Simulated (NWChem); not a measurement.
# C2H6AlClO (SMILES C[CH2][Al]([OH])[Cl]): levels of theory compared

Aim: a comparison of 4 runs (HF/def2-SVP, PBE/6-31G*, B2PLYP/6-31G**, PBE0/def2-SVP) of C2H6AlClO. 

The calculation is run with NWChem 7.3.0.

## Step 1: The system as given

C2H6AlClO: 11 atoms, total charge 0, spin state singlet. SMILES: `C[CH2][Al]([OH])[Cl]`. The coordinates come from a PBE0-D4/def2-TZVP relaxation. This is one conformer, not always the lowest.

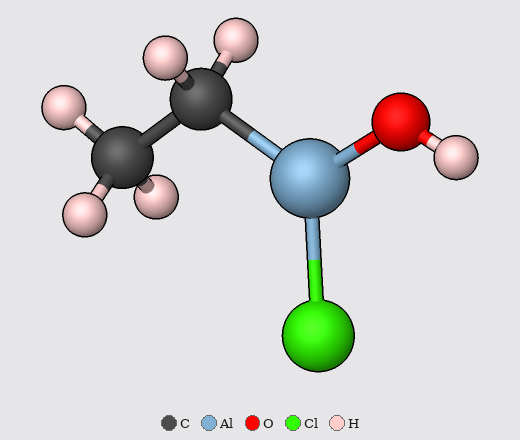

The structure, seen from a chosen angle (carbon dark grey, aluminium light blue, oxygen red, chlorine green, hydrogen pink).

## Step 2: Energy and gradient at HF/def2-SVP (run 1)

Input file run.py:

```python
from ase import Atoms
from ase.calculators.nwchem import NWChem

molecule = Atoms(['C', 'C', 'Al', 'O', 'Cl', 'H', 'H', 'H', 'H', 'H', 'H'], positions=[
    [-0.715800, -0.198300, -1.511900],
    [-0.078900, -0.757500, -0.240900],
    [0.497300, 0.549600, 1.073200],
    [1.222600, 0.046400, 2.513800],
    [0.243300, 2.616300, 0.754300],
    [-0.030700, 0.459000, -2.052600],
    [-1.608200, 0.392300, -1.291500],
    [-1.013100, -0.996400, -2.198100],
    [0.794100, -1.375300, -0.485300],
    [-0.768200, -1.442900, 0.267700],
    [1.523100, 0.649800, 3.191600],
])

calc = NWChem(
    label='c2h6alclo',
    theory='scf',
    memory='2200 mb',
    basis='def2-SVP',
    basispar='spherical bse',
    scf={'nopen': '0', 'rhf': None, 'thresh': '1e-08', 'maxiter': '80'},
)
molecule.calc = calc

forces = molecule.get_forces()
print(f"energy = {molecule.get_potential_energy():.6f} eV")
print("forces (eV/A):")
for s, f in zip(molecule.symbols, forces):
    print(f"{s:2s} {f[0]:10.5f} {f[1]:10.5f} {f[2]:10.5f}")
print("dipole (e A):", molecule.get_dipole_moment().round(4))
```

The run is started by

```
$ export ASE_NWCHEM_COMMAND="nwchem PREFIX.nwi > PREFIX.nwo"
$ python run.py
```

Output:

```text
energy = -23274.290327 eV
forces (eV/A):
C    -0.10320   -0.02782   -0.21376
C     0.03538   -0.09503    0.06500
Al    0.06166   -0.18563    0.10315
O     0.22430    0.74505    0.53715
Cl   -0.00000    0.16455    0.01753
H    -0.00864   -0.02335   -0.00370
H     0.00432   -0.02324   -0.01023
H     0.00087    0.04690    0.00525
H    -0.02144    0.00519   -0.01877
H    -0.00273    0.00535   -0.02900
H    -0.19052   -0.61203   -0.45267
dipole (e A): [ 0.0308 -0.1211  0.0528]
```

The calculator wrote c2h6alclo.nwi:

```
title "c2h6alclo"

permanent_dir c2h6alclo

scratch_dir c2h6alclo

start c2h6alclo

geometry units angstrom nocenter noautosym noautoz
  C  -7.1579999999999999e-01 -1.9830000000000000e-01 -1.5119000000000000e+00
  C  -7.8899999999999998e-02 -7.5749999999999995e-01 -2.4090000000000000e-01
  Al 4.9730000000000002e-01 5.4959999999999998e-01 1.0731999999999999e+00
  O  1.2225999999999999e+00 4.6399999999999997e-02 2.5137999999999998e+00
  Cl 2.4329999999999999e-01 2.6162999999999998e+00 7.5429999999999997e-01
  H  -3.0700000000000002e-02 4.5900000000000002e-01 -2.0526000000000000e+00
  H  -1.6082000000000001e+00 3.9229999999999998e-01 -1.2915000000000001e+00
  H  -1.0130999999999999e+00 -9.9639999999999995e-01 -2.1981000000000002e+00
  H  7.9410000000000003e-01 -1.3753000000000000e+00 -4.8530000000000001e-01
  H  -7.6819999999999999e-01 -1.4429000000000001e+00 2.6769999999999999e-01
  H  1.5230999999999999e+00 6.4980000000000004e-01 3.1916000000000002e+00
end

memory 2200 mb

basis spherical bse noprint
   * library def2-SVP
end

scf
  nopen 0
  rhf
  thresh 1e-08
  maxiter 80
end

task scf gradient
```

c2h6alclo.nwo:

```text
Northwest Computational Chemistry Package (NWChem) 7.3.0
             --------------------------------------------------------

           Job information
           ---------------

    nwchem branch   = 7.3.0
    use scalapack   = T
    input           = c2h6alclo.nwi
    prefix          = c2h6alclo.
    data base       = c2h6alclo/c2h6alclo.db
    status          = startup
    nproc           =        1

           Memory information
           ------------------

    heap     =     72089594 doubles =      550.0 Mbytes
    stack    =     72089599 doubles =      550.0 Mbytes
    global   =    144179200 doubles =     1100.0 Mbytes (distinct from heap & stack)
    total    =    288358393 doubles =     2200.0 Mbytes
    verify   = yes
    hardfail = no

[... 131 lines left out ...]
 Total energy =    -856.093215
[... 1 line left out ...]
 2-e energy   =     584.378181
[... 8 lines left out ...]
 Convergence threshold     :          1.000E-08
[... 12 lines left out ...]
       Final RHF  results
[... 3 lines left out ...]
      One-electron energy =  -1710.647838000894
[... 1 line left out ...]
 Nuclear repulsion energy =    265.325641795437
[... 46 lines left out ...]
                       ROHF Final Molecular Orbital Analysis
[... 269 lines left out ...]
                         RHF ENERGY GRADIENTS

    atom               coordinates                        gradient
                 x          y          z           x          y          z
   1 C      -1.352666  -0.374733  -2.857077    0.002007   0.000541   0.004157
   2 C      -0.149099  -1.431467  -0.455235   -0.000688   0.001848  -0.001264
   3 Al      0.939761   1.038593   2.028054   -0.001199   0.003610  -0.002006
[... 7 lines of this table left out ...]
  11 H       2.878242   1.227944   6.031249    0.003705   0.011902   0.008803

                 ----------------------------------------
                 |  Time  |  1-e(secs)   |  2-e(secs)   |
                 ----------------------------------------
                 |  CPU   |       0.01   |       5.90   |
                 ----------------------------------------
                 |  WALL  |       0.01   |       5.90   |
                 ----------------------------------------

 Task  times  cpu:       23.5s     wall:       23.5s
 Total times  cpu:       23.5s     wall:       23.5s
```

Wall time 25 s (1 thread of AMD EPYC 7R43 (Zen 3), shared host); peak memory 0.098 GiB.

## Step 3: Energy and forces at PBE/6-31G(d) (spherical functions) (run 2)

Input file run.py:

```python
from ase import Atoms
from ase.calculators.nwchem import NWChem

atoms = Atoms('CCAlOClHHHHHH', positions=[
    [-0.715800, -0.198300, -1.511900],
    [-0.078900, -0.757500, -0.240900],
    [0.497300, 0.549600, 1.073200],
    [1.222600, 0.046400, 2.513800],
    [0.243300, 2.616300, 0.754300],
    [-0.030700, 0.459000, -2.052600],
    [-1.608200, 0.392300, -1.291500],
    [-1.013100, -0.996400, -2.198100],
    [0.794100, -1.375300, -0.485300],
    [-0.768200, -1.442900, 0.267700],
    [1.523100, 0.649800, 3.191600],
])

calc = NWChem(
    label='geom',
    theory='dft',
    memory='2200 mb',
    basis='6-31G*',
    basispar='spherical bse',
    dft={'xc': 'xpbe96 cpbe96', 'mult': '1', 'grid': 'fine', 'convergence': 'energy 1e-08', 'iterations': '100', 'mulliken': None},
)
atoms.calc = calc

forces = atoms.get_forces()
print(f"energy = {atoms.get_potential_energy():.6f} eV")
print("forces (eV/A):")
for s, f in zip(atoms.symbols, forces):
    print(f"{s:2s} {f[0]:10.5f} {f[1]:10.5f} {f[2]:10.5f}")
print("dipole (e A):", atoms.get_dipole_moment().round(4))
```

The run is started by

```
$ export ASE_NWCHEM_COMMAND="nwchem PREFIX.nwi > PREFIX.nwo"
$ python run.py
```

Output:

```text
energy = -23326.553818 eV
forces (eV/A):
C     0.02576    0.02077    0.05672
C    -0.00591    0.01013   -0.01090
Al   -0.20523    0.07482   -0.41858
O     0.11693   -0.86944    0.15493
Cl   -0.06289    0.48722   -0.08032
H     0.22806    0.21664   -0.19623
H    -0.30961    0.19376    0.06284
H    -0.10511   -0.28436   -0.24307
H     0.28359   -0.19463   -0.07739
H    -0.22358   -0.21726    0.16573
H     0.25793    0.56225    0.58631
dipole (e A): [ 0.0335 -0.212   0.0489]
```

The calculator wrote geom.nwi:

```
title "geom"

permanent_dir geom

scratch_dir geom

start geom

geometry units angstrom nocenter noautosym noautoz
  C  -7.1579999999999999e-01 -1.9830000000000000e-01 -1.5119000000000000e+00
  C  -7.8899999999999998e-02 -7.5749999999999995e-01 -2.4090000000000000e-01
  Al 4.9730000000000002e-01 5.4959999999999998e-01 1.0731999999999999e+00
  O  1.2225999999999999e+00 4.6399999999999997e-02 2.5137999999999998e+00
  Cl 2.4329999999999999e-01 2.6162999999999998e+00 7.5429999999999997e-01
  H  -3.0700000000000002e-02 4.5900000000000002e-01 -2.0526000000000000e+00
  H  -1.6082000000000001e+00 3.9229999999999998e-01 -1.2915000000000001e+00
  H  -1.0130999999999999e+00 -9.9639999999999995e-01 -2.1981000000000002e+00
  H  7.9410000000000003e-01 -1.3753000000000000e+00 -4.8530000000000001e-01
  H  -7.6819999999999999e-01 -1.4429000000000001e+00 2.6769999999999999e-01
  H  1.5230999999999999e+00 6.4980000000000004e-01 3.1916000000000002e+00
end

memory 2200 mb

basis spherical bse noprint
   * library 6-31G*
end

dft
  xc xpbe96 cpbe96
  mult 1
  grid fine
  convergence energy 1e-08
  iterations 100
  mulliken
end

task dft gradient
```

geom.nwo:

```text
Northwest Computational Chemistry Package (NWChem) 7.3.0
             --------------------------------------------------------

           Job information
           ---------------

    nwchem branch   = 7.3.0
    use scalapack   = T
    input           = geom.nwi
    prefix          = geom.
    data base       = geom/geom.db
    status          = startup
    nproc           =        1

           Memory information
           ------------------

    heap     =     72089594 doubles =      550.0 Mbytes
    stack    =     72089599 doubles =      550.0 Mbytes
    global   =    144179200 doubles =     1100.0 Mbytes (distinct from heap & stack)
    total    =    288358393 doubles =     2200.0 Mbytes
    verify   = yes
    hardfail = no

[... 115 lines left out ...]
  convergence criterion.
[... 39 lines left out ...]
          Spatial weights used:  Erf1
[... 31 lines left out ...]
 Total energy =    -856.355550
[... 43 lines left out ...]
         Total DFT energy =     -857.235048479782
[... 3 lines left out ...]
 Nuclear repulsion energy =      265.325641795437
[... 699 lines left out ...]
          Convergence on gradient requested:  5.00D-04
[... 26 lines left out ...]
          total energy or number of iterations.
[... 26 lines left out ...]
                         DFT ENERGY GRADIENTS

    atom               coordinates                        gradient
                 x          y          z           x          y          z
   1 C      -1.352666  -0.374733  -2.857077   -0.000501  -0.000404  -0.001103
   2 C      -0.149099  -1.431467  -0.455235    0.000115  -0.000197   0.000212
   3 Al      0.939761   1.038593   2.028054    0.003991  -0.001455   0.008140
[... 7 lines of this table left out ...]
  11 H       2.878242   1.227944   6.031249   -0.005016  -0.010934  -0.011402

                 ----------------------------------------
                 |  Time  |  1-e(secs)   |  2-e(secs)   |
                 ----------------------------------------
                 |  CPU   |       0.01   |       8.86   |
                 ----------------------------------------
                 |  WALL  |       0.01   |       8.86   |
                 ----------------------------------------

 Task  times  cpu:       48.6s     wall:       48.6s
 Total times  cpu:       48.7s     wall:       48.7s
```

Wall time 50 s (1 thread of AMD EPYC 7R43 (Zen 3), shared host); peak memory 0.12 GiB.

Run 3 isn't shown in full; the table further down has it.

## Step 4: Energy and gradient at PBE0/def2-SVP (run 4)

Input file run.py:

```python
from ase import Atoms
from ase.calculators.nwchem import NWChem

molecule = Atoms('CCAlOClHHHHHH', positions=[
    [-0.715800, -0.198300, -1.511900],
    [-0.078900, -0.757500, -0.240900],
    [0.497300, 0.549600, 1.073200],
    [1.222600, 0.046400, 2.513800],
    [0.243300, 2.616300, 0.754300],
    [-0.030700, 0.459000, -2.052600],
    [-1.608200, 0.392300, -1.291500],
    [-1.013100, -0.996400, -2.198100],
    [0.794100, -1.375300, -0.485300],
    [-0.768200, -1.442900, 0.267700],
    [1.523100, 0.649800, 3.191600],
])

calc = NWChem(
    label='c2h6alclo',
    theory='dft',
    memory='2200 mb',
    basis='def2-SVP',
    basispar='spherical bse',
    dft={'xc': 'pbe0', 'mult': '1', 'grid': 'fine', 'convergence': 'energy 1e-08', 'iterations': '100', 'mulliken': None},
)
molecule.calc = calc

forces = molecule.get_forces()
print("Total energy (eV):", round(molecule.get_potential_energy(), 6))
print("forces (eV/A):")
for s, f in zip(molecule.symbols, forces):
    print(f"{s:2s} {f[0]:10.5f} {f[1]:10.5f} {f[2]:10.5f}")
print("dipole (e A):", molecule.get_dipole_moment().round(4))
```

The run is started by

```
$ export ASE_NWCHEM_COMMAND="nwchem PREFIX.nwi > PREFIX.nwo"
$ python run.py
```

Output:

```text
Total energy (eV): -23321.007711
forces (eV/A):
C     0.12002   -0.12850    0.23932
C    -0.06016    0.29743   -0.09801
Al   -0.10547   -0.06659   -0.22759
O     0.06798   -0.11375    0.12974
Cl   -0.01460    0.13848   -0.01522
H     0.17648    0.17679   -0.16172
H    -0.24785    0.15874    0.04278
H    -0.08587   -0.19679   -0.19571
H     0.23484   -0.15473   -0.04175
H    -0.16830   -0.17262    0.15139
H     0.08305    0.06155    0.17684
dipole (e A): [ 0.0321 -0.1392  0.0535]
```

The calculator wrote c2h6alclo.nwi:

```
title "c2h6alclo"

permanent_dir c2h6alclo

scratch_dir c2h6alclo

start c2h6alclo

geometry units angstrom nocenter noautosym noautoz
  C  -7.1579999999999999e-01 -1.9830000000000000e-01 -1.5119000000000000e+00
  C  -7.8899999999999998e-02 -7.5749999999999995e-01 -2.4090000000000000e-01
  Al 4.9730000000000002e-01 5.4959999999999998e-01 1.0731999999999999e+00
  O  1.2225999999999999e+00 4.6399999999999997e-02 2.5137999999999998e+00
  Cl 2.4329999999999999e-01 2.6162999999999998e+00 7.5429999999999997e-01
  H  -3.0700000000000002e-02 4.5900000000000002e-01 -2.0526000000000000e+00
  H  -1.6082000000000001e+00 3.9229999999999998e-01 -1.2915000000000001e+00
  H  -1.0130999999999999e+00 -9.9639999999999995e-01 -2.1981000000000002e+00
  H  7.9410000000000003e-01 -1.3753000000000000e+00 -4.8530000000000001e-01
  H  -7.6819999999999999e-01 -1.4429000000000001e+00 2.6769999999999999e-01
  H  1.5230999999999999e+00 6.4980000000000004e-01 3.1916000000000002e+00
end

memory 2200 mb

basis spherical bse noprint
   * library def2-SVP
end

dft
  xc pbe0
  mult 1
  grid fine
  convergence energy 1e-08
  iterations 100
  mulliken
end

task dft gradient
```

c2h6alclo.nwo:

```text
Northwest Computational Chemistry Package (NWChem) 7.3.0
             --------------------------------------------------------

           Job information
           ---------------

    nwchem branch   = 7.3.0
    use scalapack   = T
    input           = c2h6alclo.nwi
    prefix          = c2h6alclo.
    data base       = c2h6alclo/c2h6alclo.db
    status          = startup
    nproc           =        1

           Memory information
           ------------------

    heap     =     72089594 doubles =      550.0 Mbytes
    stack    =     72089599 doubles =      550.0 Mbytes
    global   =    144179200 doubles =     1100.0 Mbytes (distinct from heap & stack)
    total    =    288358393 doubles =     2200.0 Mbytes
    verify   = yes
    hardfail = no

[... 113 lines left out ...]
  convergence criterion.
[... 41 lines left out ...]
          Spatial weights used:  Erf1
[... 31 lines left out ...]
 Total energy =    -856.093215
[... 42 lines left out ...]
         Total DFT energy =     -857.031232813778
[... 3 lines left out ...]
 Nuclear repulsion energy =      265.325641795437
[... 826 lines left out ...]
          Convergence on gradient requested:  5.00D-04
[... 28 lines left out ...]
          total energy or number of iterations.
[... 26 lines left out ...]
                         DFT ENERGY GRADIENTS

    atom               coordinates                        gradient
                 x          y          z           x          y          z
   1 C      -1.352666  -0.374733  -2.857077   -0.002334   0.002499  -0.004654
   2 C      -0.149099  -1.431467  -0.455235    0.001170  -0.005784   0.001906
   3 Al      0.939761   1.038593   2.028054    0.002051   0.001295   0.004426
[... 7 lines of this table left out ...]
  11 H       2.878242   1.227944   6.031249   -0.001615  -0.001197  -0.003439

                 ----------------------------------------
                 |  Time  |  1-e(secs)   |  2-e(secs)   |
                 ----------------------------------------
                 |  CPU   |       0.01   |       5.27   |
                 ----------------------------------------
                 |  WALL  |       0.01   |       5.27   |
                 ----------------------------------------

 Task  times  cpu:       35.1s     wall:       35.1s
 Total times  cpu:       35.1s     wall:       35.1s
```

It took 37 s on 1 thread of AMD EPYC 7R43 (Zen 3), shared host; peak memory 0.13 GiB.

## Step 5: Overview of the runs

```
run                                 level  iteration cap  module  energy (Eh)  dipole moment (D)  HOMO energy (eV)  LUMO energy (eV)  wall time
  1                           HF/def2-SVP             80     scf  -855.314401               0.65            -11.18              2.77       25 s
  2      PBE/6-31G* (spherical functions)            100     dft  -857.235048               1.06             -6.71             -0.89       50 s
  3  B2PLYP/6-31G** (spherical functions)            100     dft  -857.348062               0.98                 –                 –       40 s
  4                         PBE0/def2-SVP            100     dft  -857.031233               0.73             -8.05             -0.02       37 s
```

## Step 6: Results

| quantity | value |
| --- | --- |
| run 4: total energy | -857.03123 Eh |
| run 4: dipole moment | 0.73 D |
| run 4: HOMO energy | -8.05 eV |
| run 4: LUMO energy | -0.02 eV |
| run 4: HOMO–LUMO gap | 8.03 eV |
| run 4: largest force on an atom | 0.319 eV/Å |

In words: The dipole moment (its size) runs from 0.65 D (HF/def2-SVP) to 1.06 D (PBE/6-31G*). The two ends differ in method and basis. Over runs 1, 2, 4 the HOMO–LUMO gap runs from 5.82 eV (PBE/6-31G*) to 13.94 eV (HF/def2-SVP). Totals of different functionals can't be ranked against each other. All runs together took 2.5 min, the longest 50 s.
